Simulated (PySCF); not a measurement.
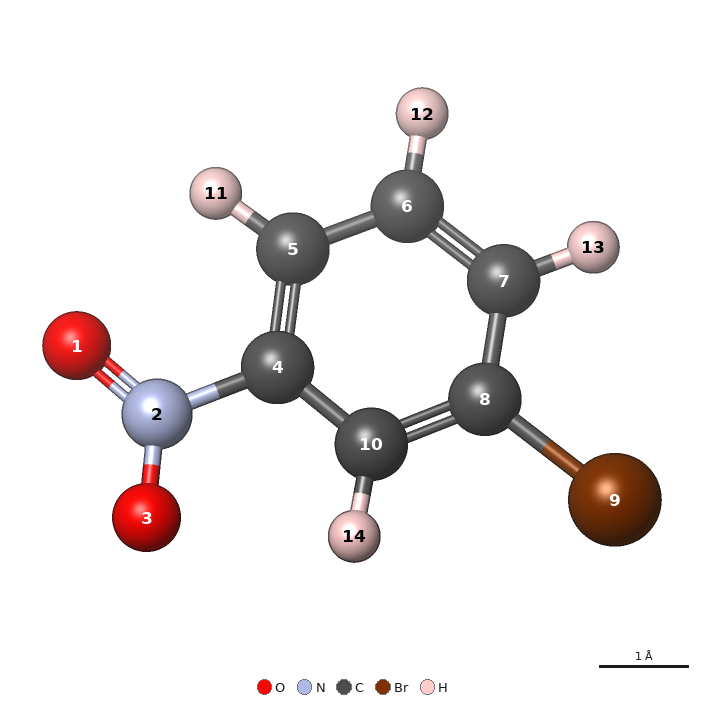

Orthographic view. Atoms fade into the background with distance from the viewer. The computed structure is the end point of a PBE0-D3(BJ)/def2-SVP optimisation. No frequency run is at hand to confirm it as a minimum.

Write a MOL file (V2000) with the atoms in numerical order, bonds sorted by atom number with the orders drawn, and coordinates in the frame of the picture: x right, y up, z towards the viewer, origin at the mean position.

```
C6H4BrNO2
                    3D

 14 14  0  0  0  0  0  0  0  0999 V2000
   -3.1200   -0.0200    0.0300 O   0  0  0  0  0  0  0  0  0  0  0  0
   -2.2100   -0.8000    0.2000 N   0  0  0  0  0  0  0  0  0  0  0  0
   -2.3200   -1.9700    0.4600 O   0  0  0  0  0  0  0  0  0  0  0  0
   -0.8400   -0.2700    0.0600 C   0  0  0  0  0  0  0  0  0  0  0  0
   -0.6600    1.0800   -0.2400 C   0  0  0  0  0  0  0  0  0  0  0  0
    0.6400    1.5600   -0.3600 C   0  0  0  0  0  0  0  0  0  0  0  0
    1.7300    0.7200   -0.1700 C   0  0  0  0  0  0  0  0  0  0  0  0
    1.5200   -0.6300    0.1400 C   0  0  0  0  0  0  0  0  0  0  0  0
    2.9900   -1.7700    0.3900 Br  0  0  0  0  0  0  0  0  0  0  0  0
    0.2300   -1.1400    0.2600 C   0  0  0  0  0  0  0  0  0  0  0  0
   -1.5400    1.7100   -0.3800 H   0  0  0  0  0  0  0  0  0  0  0  0
    0.8000    2.6100   -0.6000 H   0  0  0  0  0  0  0  0  0  0  0  0
    2.7500    1.1000   -0.2600 H   0  0  0  0  0  0  0  0  0  0  0  0
    0.0300   -2.1800    0.5000 H   0  0  0  0  0  0  0  0  0  0  0  0
  1  2  2  0
  2  3  1  0
  2  4  1  0
  4  5  2  0
  4 10  1  0
  5  6  1  0
  5 11  1  0
  6  7  2  0
  6 12  1  0
  7  8  1  0
  7 13  1  0
  8  9  1  0
  8 10  2  0
 10 14  1  0
M  CHG  2   2   1   3  -1
M  END
```

The PBE0-D3(BJ)/def2-SVP geometry optimisation behind this (14 atoms in its input) took 2.5 min of wall time on one thread of Arm Neoverse V1, with a peak memory of 0.82 GiB. The host was shared with other jobs, which can slow a run.
